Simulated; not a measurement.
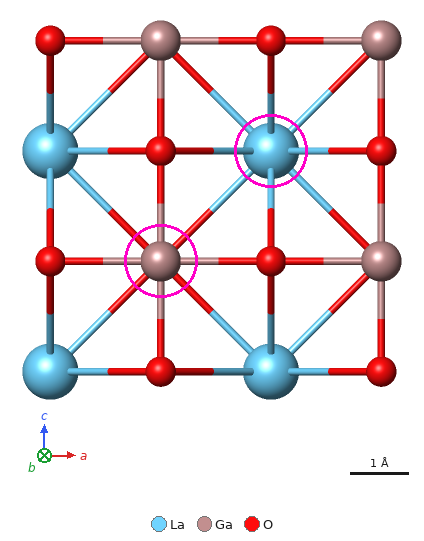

Perfect LaGaO3. The picture is a ball-and-stick view of the atoms within 4.9 Å of one point, in a slice 5.0 Å thick across the line of sight, seen along the b axis.

The calculation used an electronic-structure code, DFT, PBEsol, PAW, plane waves. (plane-wave cutoff 420 eV; k-point mesh 1 × 1 × 1; mesh shifted by (0.25, 0.25, 0.25); collinear spin) Fermi-Dirac smearing of 0.01 eV. The axes drawn are those of the host's conventional cell.

A lanthanum atom is replaced by calcium and a gallium atom is replaced by lanthanum, the two sites 3.3 Å apart at the ringed places, in charge state 0. The supercell has 40 sites, and the atoms are relaxed at the host's cell.

Predict the relaxed surroundings of the defect.

Answer. In the host the La atom has 12 O at 2.73 Å; the Ca atom ends with 6 O at 2.32 to 2.41 Å. In the host the Ga atom has 6 O at 1.93 Å; the La atom ends with 6 O at 2.19 to 2.38 Å. Of the host's atoms, an oxygen atom moves furthest from its site, by 0.92 Å. The Ca atom itself moves about 0.39 Å from where it was put, the exact value depending on how a shift of the host is counted. The La atom itself moves about 0.42 Å from where it was put, the exact value depending on how a shift of the host is counted. The cell's net moment is 1.00 μB.

The relaxed defect, seen from the same direction:

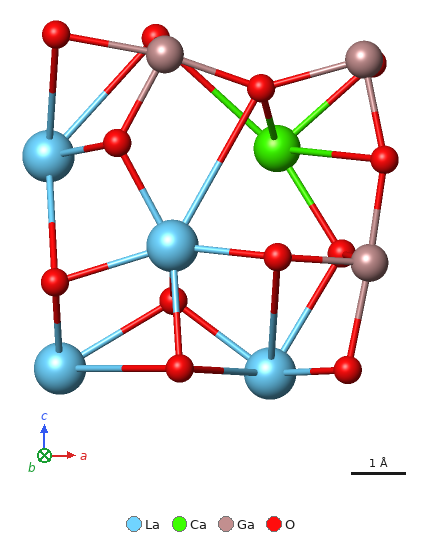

Limits of the set-up: the periodic images lie only 7.7 Å apart, so the values are limited by the cell's size.

The PBEsol relaxation behind this (40 atoms in its input) took 21 s (wall time) on one NVIDIA GB300 GPU, with 8 threads of Arm Neoverse V2. Command: `dft run in.yaml --threads 8 --pin off --max-ram 118750MiB --runs-dir r --events-out ev --progress --plain --backend cuda --devices 0,`. The machine was shared with other jobs. The program was a development build.
